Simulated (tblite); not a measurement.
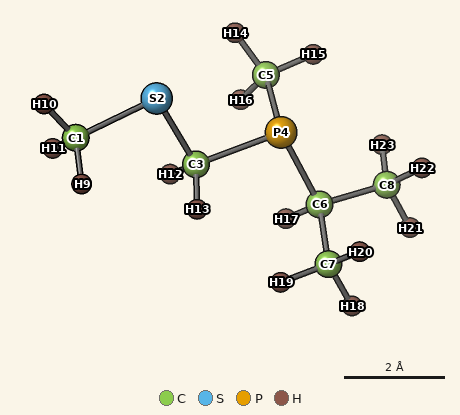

C6H15PS, before the relaxation. A ball-and-stick model, seen at a tilt.

These are results of tblite, GFN2-xTB geometry optimisation, gas phase, not measurements.

```xyz
23

C     3.8645    0.6507   -0.9972
S     2.3808    1.5724   -0.4893
C     1.2353    0.1792   -0.3897
P    -0.3586    0.9870    0.0542
C    -0.1059    1.2049    1.8784
C    -1.5025   -0.4995    0.0644
C    -1.7206   -1.0195   -1.3576
C    -2.8446   -0.1444    0.6954
H     3.6892    0.1659   -1.9600
H     4.6898    1.3466   -1.0964
H     4.1163   -0.1004   -0.2498
H     1.5484   -0.5578    0.3470
H     1.1624   -0.2869   -1.3667
H     0.6910    1.9343    2.0662
H    -1.0193    1.5952    2.3433
H     0.1643    0.2678    2.3727
H    -1.0341   -1.2915    0.6660
H    -2.4116   -1.8803   -1.3458
H    -0.7903   -1.3668   -1.8059
H    -2.1443   -0.2524   -2.0016
H    -3.5261   -1.0078    0.6675
H    -3.3446    0.6759    0.1610
H    -2.7444    0.1510    1.7540
```

Predict the outcome.

Over 84 geometry steps the energy falls by 2.30 kcal/mol. H11 moves most after the best rigid fit: 0.33 Å. By element the largest moves are H 0.33 Å, S 0.30 Å, P 0.15 Å, C 0.15 Å. Near-neighbour distances that change, for instance: C3–P4 1.841 → 1.866 Å, S2–C3 1.806 → 1.823 Å, C5–H14 1.097 → 1.089 Å, P4–C6 1.876 → 1.883 Å. Bond angles that change, for instance: S2–C3–P4 102.9° → 110.1°, S2–C3–H12 112.2° → 108.6°, C3–P4–C5 99.8° → 96.9°. Cost: 0.73 s on 1 thread of Arm Neoverse V1, with other jobs on the host.

Final geometry:

```xyz
23

C     3.8554    0.5385   -0.9549
S     2.5153    1.5192   -0.2209
C     1.1692    0.3056   -0.4161
P    -0.4678    1.0886    0.0181
C    -0.1423    1.2962    1.8263
C    -1.4725   -0.5027    0.0712
C    -1.6893   -1.0323   -1.3433
C    -2.8173   -0.2343    0.7390
H     3.6168    0.3122   -1.9907
H     4.7532    1.1449   -0.9048
H     3.9917   -0.3764   -0.3841
H     1.3837   -0.5595    0.2187
H     1.1574    0.0064   -1.4656
H     0.6972    1.9807    1.9378
H    -1.0124    1.7413    2.3042
H     0.0954    0.3450    2.3028
H    -0.9184   -1.2471    0.6587
H    -2.3119   -1.9257   -1.3209
H    -0.7465   -1.2893   -1.8212
H    -2.1895   -0.2807   -1.9512
H    -3.4185   -1.1426    0.7555
H    -3.3653    0.5281    0.1883
H    -2.6883    0.1076    1.7631
```

The end point in the same view:

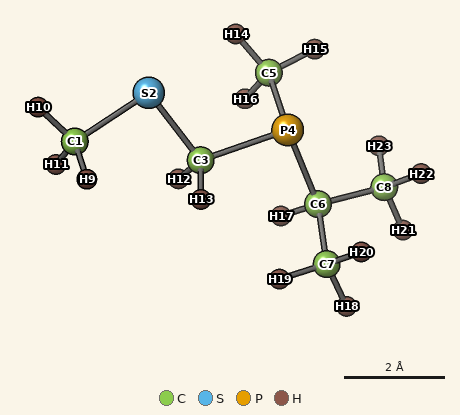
